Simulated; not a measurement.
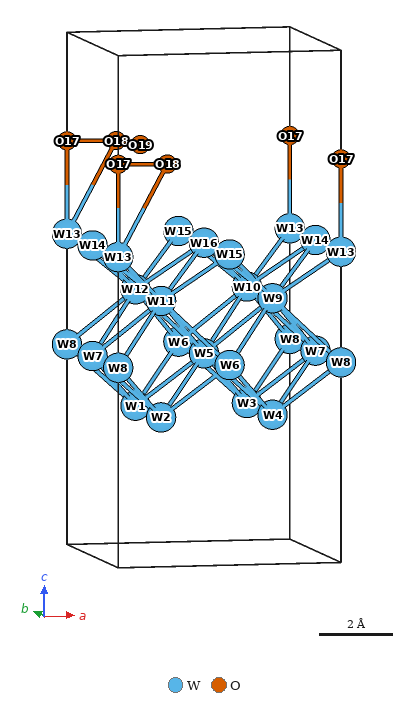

Figure 1. The structure as given in the input (ball-and-stick view of the cell of the calculation, with the vacuum cut short, seen slightly off an axis; atoms are numbered from 1 in the order of the input).

**Geometry relaxation, with input and output: W16O3 (part 1 of 4)**

System: W16O3 (slab, 19 atoms in the cell).
Method: DFT PBE+D3(BJ), scalar-relativistic, plane waves, PAW, no spin polarisation.

The structure derives from an entry of the Crystallography Open Database. The input holds or restrains some coordinates. It belongs to a series of runs on one base structure; here: 1 O3 a cell, flat, over a top W site. Figures and captions count atoms from 1; the log counts them from 0 in places.

Output
```
Engine: dft, x86_64-unknown-linux-gnu
Pseudopotentials: kind: paw
Pseudopotential: W, paw, valence charge 14, recommended cutoff 420 eV (normal), W.paw
Pseudopotential: O, paw, valence charge 6, recommended cutoff 420 eV (normal), O.paw
Functional definition: PBE
  parameter kappa = 0.804
  parameter beta = 0.06672455060314922
  exchange = pbe_x(kappa = kappa, mu = beta*pi^2/3)
  correlation = pbe_c(beta = beta)
Crystal: 19 atoms, lattice volume = 907.893 Å³
Basis set: ecut = 420 eV, 17799 PW (Γ), exchange–correlation on 90×90×320 points (8 copies of the dense FFT grid, shifted against one another)
Bands: 146, of which v1, the nominal top of the filled ones, is band 121 counted from 1 (120 counted from 0)
Symmetry: 1 space group operations
Space group: P1 (ITA 1), of the structure as read, at distance tolerance 9.7e-5 Å
k-points: 5 of 9 (time reversal used)
Non-local potential: W, projectors of the file, l = 0: 3, l = 1: 2, l = 2: 2, l = 3: 1
Non-local potential: O, projectors of the file, l = 0: 2, l = 1: 2, l = 2: 1
PAW form: soft (Blöchl's): semilocal exchange-correlation on the pseudo side does not see the compensation charge
PAW one-centre angular grid: W, 590 points (default); XC on 64 Gauss nodes
PAW one-centre angular grid: O, 110 points (default); XC on 64 Gauss nodes
Initial density: superposition of atomic densities (neutral atoms: chi_scale 0, normalization atom), corrected by the library's trained network
Initial wavefunctions: pseudopotential atomic-orbital guess
Functional: x = pbe(κ = 0.804, μ = 0.2195149727645171), c = pbe(β = 0.06672455060314922)
SCF iter   1: F=—  HF=-167838.840495 eV  |F-HF|=—  |Δ(HF+E_count)|=         —  Δρ=8.01e-3  dr2=2.38e0  ethr=1.77e-3  p=-0.233 e·Å  D=-4.65e-2 V/Å  ΔV_dip=1.06 eV  dr2_dipole=6.79e-1  V_vac-E_F(+/−)=5.70/4.64 eV  ⟨swp⟩=9.6  Hψ=3723  notcnv=0
efield: sawtooth ramp at fractional position 0.9909 (placed from the atoms, in the widest stretch of the axis that holds none; the zero of the levels goes with the place), width 0.0400; the density the first Hamiltonian is built on has a dipole p = -0.233 e·Å; the dipole correction subtracts the counter field D = -4.65e-2 V/Å, which shifts the + side's vacuum level by +1.06 eV against the − side's; the planar-averaged density in the ramp window peaks in size at 4.1e-5 e/Å³
preconditioner: auto → LDOS  [metal: Δε(μ)=0.039 eV  Ē_g=4.689 eV  σ=0.100 eV  W_gap=0.21  n_scr=154 (ndim 8)  ℏωp=12.9 eV  f_vac=0.588  D(μ)=25.00/eV (n_scr^D=164)  β→1.0]
SCF iter   2: F=—  HF=-167838.648514 eV  |F-HF|=—  |Δ(HF+E_count)|=   1.92e-1  Δρ=3.06e-3  dr2=2.28e-1  ethr=9.83e-4  p=-0.284 e·Å  D=-5.66e-2 V/Å  ΔV_dip=1.29 eV  dr2_dipole=9.47e-3  V_vac-E_F(+/−)=5.59/4.31 eV  ⟨swp⟩=2.4  Hψ=1045  notcnv=0  defer=85
SCF iter   3: F=—  HF=-167838.671710 eV  |F-HF|=—  |Δ(HF+E_count)|=   2.32e-2  Δρ=1.58e-3  dr2=8.81e-2  ethr=9.44e-5  p=-0.304 e·Å  D=-6.06e-2 V/Å  ΔV_dip=1.38 eV  dr2_dipole=7.91e-7  V_vac-E_F(+/−)=5.64/4.26 eV  ⟨swp⟩=2.0  Hψ=1107  notcnv=0  defer=85
SCF iter   4: F=—  HF=-167838.665762 eV  |F-HF|=—  |Δ(HF+E_count)|=   5.95e-3  Δρ=6.48e-4  dr2=5.11e-3  ethr=3.64e-5  p=-0.309 e·Å  D=-6.17e-2 V/Å  ΔV_dip=1.40 eV  dr2_dipole=2.97e-4  V_vac-E_F(+/−)=5.64/4.24 eV  ⟨swp⟩=2.0  Hψ=899  notcnv=0  defer=85
SCF iter   5: F=—  HF=-167838.664921 eV  |F-HF|=—  |Δ(HF+E_count)|=   8.41e-4  Δρ=4.26e-4  dr2=1.92e-3  ethr=2.11e-6  p=-0.313 e·Å  D=-6.24e-2 V/Å  ΔV_dip=1.42 eV  dr2_dipole=8.55e-6  V_vac-E_F(+/−)=5.63/4.22 eV  ⟨swp⟩=3.2  Hψ=1206  notcnv=0  defer=78
SCF iter   6: F=—  HF=-167838.664936 eV  |F-HF|=—  |Δ(HF+E_count)|=   1.42e-5  Δρ=2.82e-4  dr2=6.83e-4  ethr=7.92e-7  p=-0.314 e·Å  D=-6.26e-2 V/Å  ΔV_dip=1.42 eV  dr2_dipole=3.14e-6  V_vac-E_F(+/−)=5.63/4.21 eV  ⟨swp⟩=2.0  Hψ=872  notcnv=0  defer=78
SCF iter   7: F=—  HF=-167838.665027 eV  |F-HF|=—  |Δ(HF+E_count)|=   9.12e-5  Δρ=1.58e-4  dr2=2.43e-4  ethr=2.82e-7  p=-0.315 e·Å  D=-6.28e-2 V/Å  ΔV_dip=1.43 eV  dr2_dipole=1.75e-6  V_vac-E_F(+/−)=5.63/4.21 eV  ⟨swp⟩=2.0  Hψ=927  notcnv=0  defer=78
SCF iter   8: F=—  HF=-167838.665100 eV  |F-HF|=—  |Δ(HF+E_count)|=   7.34e-5  Δρ=7.20e-5  dr2=6.76e-5  ethr=1.00e-7  p=-0.315 e·Å  D=-6.28e-2 V/Å  ΔV_dip=1.43 eV  dr2_dipole=3.28e-8  V_vac-E_F(+/−)=5.64/4.21 eV  ⟨swp⟩=2.6  Hψ=938  notcnv=0  defer=78
SCF iter   9: F=-167838.665133 eV  HF=-167838.665129 eV  |F-HF|=4.54e-6  |Δ(HF+E_count)|=   2.83e-5  Δρ=2.44e-5  dr2=7.87e-6  ethr=1.65e-8  p=-0.315 e·Å  D=-6.28e-2 V/Å  ΔV_dip=1.43 eV  dr2_dipole=1.03e-7  V_vac-E_F(+/−)=5.64/4.21 eV  ⟨swp⟩=70.4  Hψ=9638  notcnv=0
SCF 1 converged in 9 iterations: F = -167838.665133 eV  dr2 = 7.87e-6
  greatest PAW one-centre occupation: 1.000 electrons in one spin orbital (limit 2), on the W atom at site 6 (counted from 0), in its partial waves of l = 0
relax step   1: F+E_penalty+E_count = -167838.66513312 eV  Δ(F+E_penalty+E_count) = +0.000e0 eV  max|allowed force component| = 4.322e0 eV/Å  Δτ_max = 0.0000 Å  (9 SCF iters, dr2 threshold 4.00e-5 eV, accepted)
Initial density: handed on by an earlier stage of this run
Initial wavefunctions: those handed on with the density
iter 1 solved again at ethr=5.24e-4 eV; its pass at ethr=3.10e-3 eV (dr2=1.27e0 eV) is discarded
SCF iter   1: F=—  HF=-167839.780130 eV  |F-HF|=—  |Δ(HF+E_count)|=         —  Δρ=1.16e-2  dr2=1.31e0  ethr=5.24e-4  p=-0.315 e·Å  D=-6.28e-2 V/Å  ΔV_dip=1.43 eV  dr2_dipole=1.58e-1  V_vac-E_F(+/−)=5.63/4.20 eV  ⟨swp⟩=1.8  Hψ=2556  notcnv=0  defer=67
efield: sawtooth ramp at fractional position 0.9909 (handed on by an earlier solve), width 0.0400; the density the first Hamiltonian is built on has a dipole p = -0.315 e·Å; the dipole correction subtracts the counter field D = -6.28e-2 V/Å, which shifts the + side's vacuum level by +1.43 eV against the − side's; the planar-averaged density in the ramp window peaks in size at 2.2e-6 e/Å³
preconditioner: auto → LDOS  [metal: Δε(μ)=0.032 eV  Ē_g=4.624 eV  σ=0.100 eV  W_gap=0.18  n_scr=154 (ndim 8)  ℏωp=12.9 eV  f_vac=0.589  D(μ)=14.34/eV (n_scr^D=76)  β→1.0]
SCF iter   2: F=—  HF=-167839.699384 eV  |F-HF|=—  |Δ(HF+E_count)|=   8.07e-2  Δρ=3.92e-3  dr2=3.63e-1  ethr=5.24e-4  p=-0.320 e·Å  D=-6.37e-2 V/Å  ΔV_dip=1.45 eV  dr2_dipole=2.86e-2  V_vac-E_F(+/−)=5.66/4.22 eV  ⟨swp⟩=2.2  Hψ=1129  notcnv=0  defer=67
SCF iter   3: F=—  HF=-167839.696102 eV  |F-HF|=—  |Δ(HF+E_count)|=   3.28e-3  Δρ=2.32e-3  dr2=1.81e-1  ethr=1.50e-4  p=-0.320 e·Å  D=-6.38e-2 V/Å  ΔV_dip=1.45 eV  dr2_dipole=5.74e-3  V_vac-E_F(+/−)=5.65/4.20 eV  ⟨swp⟩=2.2  Hψ=1256  notcnv=0  defer=70
SCF iter   4: F=—  HF=-167839.686193 eV  |F-HF|=—  |Δ(HF+E_count)|=   9.91e-3  Δρ=7.92e-4  dr2=1.14e-2  ethr=7.50e-5  p=-0.326 e·Å  D=-6.49e-2 V/Å  ΔV_dip=1.48 eV  dr2_dipole=1.00e-4  V_vac-E_F(+/−)=5.66/4.19 eV  ⟨swp⟩=2.0  Hψ=910  notcnv=0  defer=70
SCF iter   5: F=—  HF=-167839.684618 eV  |F-HF|=—  |Δ(HF+E_count)|=   1.58e-3  Δρ=3.38e-4  dr2=2.38e-3  ethr=4.73e-6  p=-0.326 e·Å  D=-6.50e-2 V/Å  ΔV_dip=1.48 eV  dr2_dipole=1.82e-5  V_vac-E_F(+/−)=5.67/4.19 eV  ⟨swp⟩=2.2  Hψ=1199  notcnv=0  defer=70
SCF iter   6: F=—  HF=-167839.685171 eV  |F-HF|=—  |Δ(HF+E_count)|=   5.53e-4  Δρ=1.22e-4  dr2=1.50e-4  ethr=9.83e-7  p=-0.327 e·Å  D=-6.51e-2 V/Å  ΔV_dip=1.48 eV  dr2_dipole=1.70e-6  V_vac-E_F(+/−)=5.67/4.19 eV  ⟨swp⟩=2.0  Hψ=924  notcnv=0  defer=71
SCF iter   7: F=—  HF=-167839.685337 eV  |F-HF|=—  |Δ(HF+E_count)|=   1.67e-4  Δρ=6.43e-5  dr2=4.02e-5  ethr=6.19e-8  p=-0.327 e·Å  D=-6.51e-2 V/Å  ΔV_dip=1.48 eV  dr2_dipole=7.90e-7  V_vac-E_F(+/−)=5.67/4.19 eV  ⟨swp⟩=2.6  Hψ=1280  notcnv=0  defer=71
SCF iter   8: F=-167839.685370 eV  HF=-167839.685356 eV  |F-HF|=1.32e-5  |Δ(HF+E_count)|=   1.91e-5  Δρ=3.72e-5  dr2=1.21e-5  ethr=1.66e-8  p=-0.326 e·Å  D=-6.51e-2 V/Å  ΔV_dip=1.48 eV  dr2_dipole=7.23e-9  V_vac-E_F(+/−)=5.67/4.19 eV  ⟨swp⟩=28.8  Hψ=8875  notcnv=0
SCF 2 converged in 8 iterations: F = -167839.685370 eV  dr2 = 1.21e-5
  greatest PAW one-centre occupation: 1.000 electrons in one spin orbital (limit 2), on the W atom at site 7 (counted from 0), in its partial waves of l = 0
relax step   2: F+E_penalty+E_count = -167839.68536958 eV  Δ(F+E_penalty+E_count) = -1.020e0 eV  max|allowed force component| = 2.593e0 eV/Å  Δτ_max = 0.1949 Å  (8 SCF iters, dr2 threshold 1.00e-4 eV, accepted)
[... from here on the SCF iterations and repeated set-up lines of each step are left out, up to the last step ...]
SCF 3 converged in 8 iterations: F = -167840.486781 eV  dr2 = 4.84e-7
relax step   3: F+E_penalty+E_count = -167840.48678088 eV  Δ(F+E_penalty+E_count) = -8.014e-1 eV  max|allowed force component| = 2.477e0 eV/Å  Δτ_max = 0.1932 Å  (8 SCF iters, dr2 threshold 1.00e-4 eV, accepted)
SCF 4 converged in 7 iterations: F = -167841.021295 eV  dr2 = 2.68e-5
relax step   4: F+E_penalty+E_count = -167841.02129508 eV  Δ(F+E_penalty+E_count) = -5.345e-1 eV  max|allowed force component| = 3.374e0 eV/Å  Δτ_max = 0.1948 Å  (7 SCF iters, dr2 threshold 1.00e-4 eV, accepted)
SCF 5 converged in 8 iterations: F = -167842.159890 eV  dr2 = 9.16e-6
relax step   5: F+E_penalty+E_count = -167842.15989009 eV  Δ(F+E_penalty+E_count) = -1.139e0 eV  max|allowed force component| = 3.626e0 eV/Å  Δτ_max = 0.1949 Å  (8 SCF iters, dr2 threshold 1.00e-4 eV, accepted)
SCF 6 converged in 8 iterations: F = -167843.354618 eV  dr2 = 2.08e-5
relax step   6: F+E_penalty+E_count = -167843.35461785 eV  Δ(F+E_penalty+E_count) = -1.195e0 eV  max|allowed force component| = 2.117e0 eV/Å  Δτ_max = 0.1951 Å  (8 SCF iters, dr2 threshold 1.00e-4 eV, accepted)
SCF 7 converged in 6 iterations: F = -167844.506004 eV  dr2 = 6.02e-5
relax step   7: F+E_penalty+E_count = -167844.50600379 eV  Δ(F+E_penalty+E_count) = -1.151e0 eV  max|allowed force component| = 1.341e0 eV/Å  Δτ_max = 0.1962 Å  (6 SCF iters, dr2 threshold 1.00e-4 eV, accepted)
SCF 8 converged in 7 iterations: F = -167845.010045 eV  dr2 = 1.36e-5
relax step   8: F+E_penalty+E_count = -167845.01004464 eV  Δ(F+E_penalty+E_count) = -5.040e-1 eV  max|allowed force component| = 1.629e0 eV/Å  Δτ_max = 0.1944 Å  (7 SCF iters, dr2 threshold 1.00e-4 eV, accepted)
SCF 9 converged in 7 iterations: F = -167845.407033 eV  dr2 = 2.33e-5
relax step   9: F+E_penalty+E_count = -167845.40703256 eV  Δ(F+E_penalty+E_count) = -3.970e-1 eV  max|allowed force component| = 1.626e0 eV/Å  Δτ_max = 0.2000 Å  (7 SCF iters, dr2 threshold 1.00e-4 eV, accepted)
SCF 10 converged in 6 iterations: F = -167845.867821 eV  dr2 = 1.25e-5
relax step  10: F+E_penalty+E_count = -167845.86782143 eV  Δ(F+E_penalty+E_count) = -4.608e-1 eV  max|allowed force component| = 1.052e0 eV/Å  Δτ_max = 0.1947 Å  (6 SCF iters, dr2 threshold 1.00e-4 eV, accepted)
SCF 11 converged in 8 iterations: F = -167846.298523 eV  dr2 = 1.66e-5
relax step  11: F+E_penalty+E_count = -167846.29852301 eV  Δ(F+E_penalty+E_count) = -4.307e-1 eV  max|allowed force component| = 2.599e0 eV/Å  Δτ_max = 0.2000 Å  (8 SCF iters, dr2 threshold 1.00e-4 eV, accepted)
SCF 12 converged in 7 iterations: F = -167847.233380 eV  dr2 = 2.81e-5
relax step  12: F+E_penalty+E_count = -167847.23337962 eV  Δ(F+E_penalty+E_count) = -9.349e-1 eV  max|allowed force component| = 4.899e0 eV/Å  Δτ_max = 0.1949 Å  (7 SCF iters, dr2 threshold 1.00e-4 eV, accepted)
SCF 13 converged in 5 iterations: F = -167848.652539 eV  dr2 = 5.89e-5
relax step  13: F+E_penalty+E_count = -167848.65253930 eV  Δ(F+E_penalty+E_count) = -1.419e0 eV  max|allowed force component| = 3.904e0 eV/Å  Δτ_max = 0.1995 Å  (5 SCF iters, dr2 threshold 1.00e-4 eV, accepted)
SCF 14 converged in 6 iterations: F = -167848.929500 eV  dr2 = 4.51e-5
relax step  14: F+E_penalty+E_count = -167848.92949967 eV  Δ(F+E_penalty+E_count) = -2.770e-1 eV  max|allowed force component| = 4.473e0 eV/Å  Δτ_max = 0.1927 Å  (6 SCF iters, dr2 threshold 1.00e-4 eV, accepted)
SCF 15 converged in 6 iterations: F = -167849.819290 eV  dr2 = 2.40e-5
relax step  15: F+E_penalty+E_count = -167849.81929024 eV  Δ(F+E_penalty+E_count) = -8.898e-1 eV  max|allowed force component| = 7.748e-1 eV/Å  Δτ_max = 0.1923 Å  (6 SCF iters, dr2 threshold 1.00e-4 eV, accepted)
SCF 16 converged in 6 iterations: F = -167850.038896 eV  dr2 = 2.92e-5
relax step  16: F+E_penalty+E_count = -167850.03889621 eV  Δ(F+E_penalty+E_count) = -2.196e-1 eV  max|allowed force component| = 1.614e0 eV/Å  Δτ_max = 0.1951 Å  (6 SCF iters, dr2 threshold 3.75e-5 eV, accepted)
SCF 17 converged in 6 iterations: F = -167850.176722 eV  dr2 = 7.36e-6
relax step  17: F+E_penalty+E_count = -167850.17672186 eV  Δ(F+E_penalty+E_count) = -1.378e-1 eV  max|allowed force component| = 1.809e0 eV/Å  Δτ_max = 0.1964 Å  (6 SCF iters, dr2 threshold 1.00e-4 eV, accepted)
SCF 18 converged in 6 iterations: F = -167850.271209 eV  dr2 = 2.99e-5
relax step  18: F+E_penalty+E_count = -167850.27120890 eV  Δ(F+E_penalty+E_count) = -9.449e-2 eV  max|allowed force component| = 8.386e-1 eV/Å  Δτ_max = 0.1943 Å  (6 SCF iters, dr2 threshold 1.00e-4 eV, accepted)
SCF 19 converged in 5 iterations: F = -167850.313829 eV  dr2 = 4.84e-5
relax step  19: F+E_penalty+E_count = -167850.31382941 eV  Δ(F+E_penalty+E_count) = -4.262e-2 eV  max|allowed force component| = 1.697e-1 eV/Å  Δτ_max = 0.2000 Å  (5 SCF iters, dr2 threshold 1.00e-4 eV, accepted)
SCF 20 converged in 7 iterations: F = -167850.319003 eV  dr2 = 1.34e-6
relax step  20: F+E_penalty+E_count = -167850.31900298 eV  Δ(F+E_penalty+E_count) = -5.174e-3 eV  max|allowed force component| = 1.636e-1 eV/Å  Δτ_max = 0.0857 Å  (7 SCF iters, dr2 threshold 1.80e-6 eV, accepted)
SCF 21 converged in 6 iterations: F = -167850.319976 eV  dr2 = 1.09e-6
relax step  21: F+E_penalty+E_count = -167850.31997568 eV  Δ(F+E_penalty+E_count) = -9.727e-4 eV  max|allowed force component| = 1.653e-1 eV/Å  Δτ_max = 0.1181 Å  (6 SCF iters, dr2 threshold 1.67e-6 eV, accepted)
SCF 22 converged in 5 iterations: F = -167850.321824 eV  dr2 = 2.91e-6
relax step  22: F+E_penalty+E_count = -167850.32182416 eV  Δ(F+E_penalty+E_count) = -1.848e-3 eV  max|allowed force component| = 1.891e-1 eV/Å  Δτ_max = 0.0789 Å  (5 SCF iters, dr2 threshold 2.54e-5 eV, accepted)
SCF 23 converged in 5 iterations: F = -167850.323012 eV  dr2 = 7.34e-6
relax step  23: F+E_penalty+E_count = -167850.32301160 eV  Δ(F+E_penalty+E_count) = -1.187e-3 eV  max|allowed force component| = 2.361e-2 eV/Å  Δτ_max = 0.0144 Å  (5 SCF iters, dr2 threshold 3.58e-5 eV, accepted)
iter 1 solved again at ethr=3.04e-9 eV; its pass at ethr=3.10e-3 eV (dr2=7.34e-6 eV) is discarded
SCF iter   1: F=—  HF=-167850.322993 eV  |F-HF|=—  |Δ(HF+E_count)|=         —  Δρ=2.01e-5  dr2=7.35e-6  ethr=3.04e-9  p=-0.381 e·Å  D=-7.59e-2 V/Å  ΔV_dip=1.72 eV  dr2_dipole=5.13e-7  V_vac-E_F(+/−)=5.92/4.20 eV  ⟨swp⟩=1.0  Hψ=1720  notcnv=0
efield: sawtooth ramp at fractional position 0.9909 (handed on by an earlier solve), width 0.0400; the density the first Hamiltonian is built on has a dipole p = -0.381 e·Å; the dipole correction subtracts the counter field D = -7.59e-2 V/Å, which shifts the + side's vacuum level by +1.72 eV against the − side's; the planar-averaged density in the ramp window peaks in size at 1.0e-6 e/Å³
preconditioner: auto → LDOS  [metal: Δε(μ)=0.079 eV  Ē_g=5.387 eV  σ=0.100 eV  W_gap=0.42  n_scr=154 (ndim 8)  ℏωp=13.2 eV  f_vac=0.600  D(μ)=13.04/eV (n_scr^D=66)  β→1.0]
SCF iter   2: F=—  HF=-167850.323017 eV  |F-HF|=—  |Δ(HF+E_count)|=   2.44e-5  Δρ=1.11e-5  dr2=3.10e-6  ethr=3.04e-9  p=-0.381 e·Å  D=-7.58e-2 V/Å  ΔV_dip=1.72 eV  dr2_dipole=9.08e-8  V_vac-E_F(+/−)=5.92/4.20 eV  ⟨swp⟩=2.0  Hψ=1165  notcnv=0
SCF iter   3: F=—  HF=-167850.323017 eV  |F-HF|=—  |Δ(HF+E_count)|=   2.62e-8  Δρ=6.86e-6  dr2=1.32e-6  ethr=1.28e-9  p=-0.381 e·Å  D=-7.58e-2 V/Å  ΔV_dip=1.72 eV  dr2_dipole=2.16e-8  V_vac-E_F(+/−)=5.92/4.20 eV  ⟨swp⟩=2.0  Hψ=1012  notcnv=0
SCF iter   4: F=—  HF=-167850.323018 eV  |F-HF|=—  |Δ(HF+E_count)|=   1.53e-7  Δρ=3.05e-6  dr2=1.86e-7  ethr=5.46e-10  p=-0.381 e·Å  D=-7.58e-2 V/Å  ΔV_dip=1.72 eV  dr2_dipole=9.95e-9  V_vac-E_F(+/−)=5.92/4.20 eV  ⟨swp⟩=2.0  Hψ=902  notcnv=0
SCF iter   5: F=-167850.323018 eV  HF=-167850.323018 eV  |F-HF|=8.53e-9  |Δ(HF+E_count)|=   9.82e-8  Δρ=9.12e-7  dr2=2.07e-8  ethr=4.13e-11  p=-0.381 e·Å  D=-7.58e-2 V/Å  ΔV_dip=1.72 eV  dr2_dipole=8.78e-10  V_vac-E_F(+/−)=5.92/4.20 eV  ⟨swp⟩=12.2  Hψ=5718  notcnv=0
SCF 24 converged in 5 iterations: F = -167850.323018 eV  dr2 = 2.07e-8
relax step  24: F+E_penalty+E_count = -167850.32301770 eV  Δ(F+E_penalty+E_count) = -6.106e-6 eV  max|allowed force component| = 2.325e-2 eV/Å  Δτ_max = 0.0000 Å  (5 SCF iters, accepted)
```

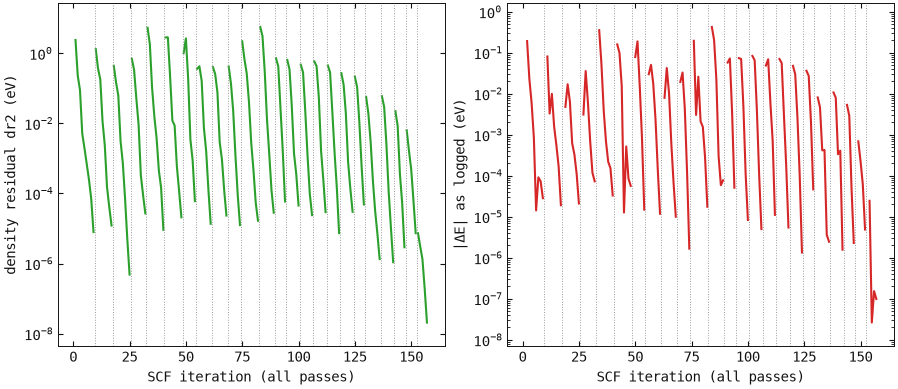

Figure 2. Convergence of the self-consistent field: density residual dr2 and size of the energy change against the SCF iteration. The dotted lines part the SCF passes of the relaxation: geometry steps, rejected trials and re-solves on a re-selected basis. The 24 passes take 5 to 9 iterations each, 157 in all.

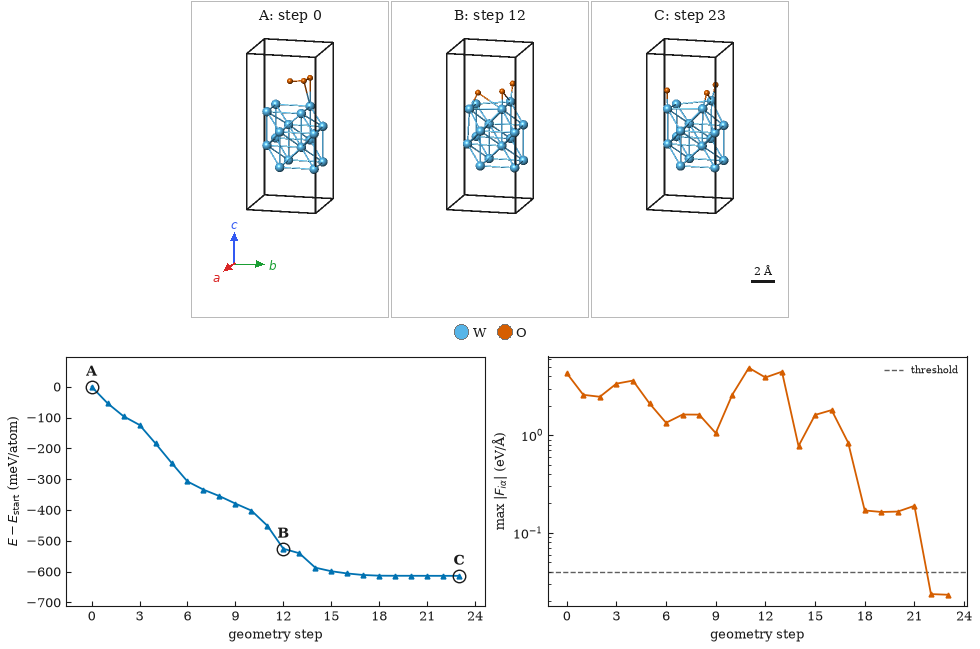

Figure 3. Frames of the restrained relaxation (ball-and-stick view of the cell of the calculation, with the vacuum cut short (origin shifted), seen slightly off an axis) above the curves, on which the letters mark them (the first geometry is step 0 here and step 1 in the log).

Timing: the PBE+D3(BJ) relaxation behind this (19 atoms in its input) took 19 min of wall time on 4 threads of Intel Xeon at 2.5 GHz (Skylake/Cascade Lake), with a peak memory of 2.7 GiB. Launch command: `dft run input.yaml --threads 4 --pin off --max-ram 10240MiB --backend cpu --events-out ev --progress --plain --runs-dir out`. The host was shared, so the time is rough. The program was a development build.
